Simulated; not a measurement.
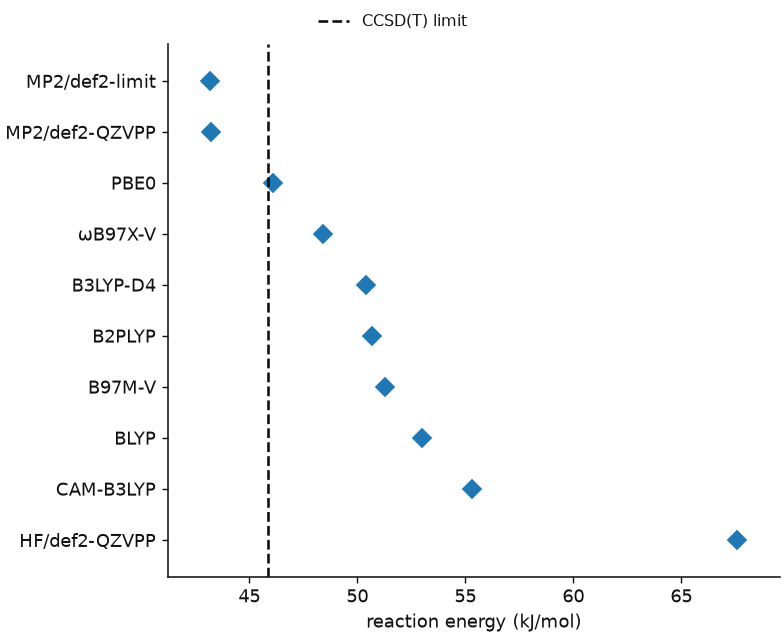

Electronic reaction energy of Si₂H₄O₂ClF (O[SiH](F)O[SiH2]Cl) + CH₇NSi (CN[SiH3]) → CH₈ClNSi₂ (CN([SiH3])[SiH2]Cl) + SiH₃O₂F (O[SiH](O)F) (SMILES in brackets) at several levels (functionals in def2-TZVPP unless a basis is named), isolated molecules at PBE0-D4 triple-zeta geometries, minima by their frequencies, no zero-point or thermal terms. The line is frozen-core CCSD(T) at the basis limit (MP2 extrapolated from triple and quadruple zeta, plus CCSD(T) less MP2 in a smaller set). B2PLYP holds a correlation term that converges slowly with the basis, so part of the distance to the limit is basis error. No dispersion term is added to PBE0, B2PLYP, BLYP and CAM-B3LYP. The distance of MP2/def2-QZVPP to the limit includes basis error.

Question: What range do the values span, the line included?

Answer: From 43.2 kJ/mol (MP2/def2-limit) to 67.6 kJ/mol (HF/def2-QZVPP).

Question: What do zero-point energy and temperature add?

Answer: Zero-point change −1.8 kJ/mol; at 298.15 K and 1 bar the CCSD(T) limit plus thermal terms gives an enthalpy of reaction of 43.9 and a free energy of 46.7 kJ/mol (harmonic PBE0-D4 modes, ideal gas).

Known limits of this run: one conformer of each flexible molecule.
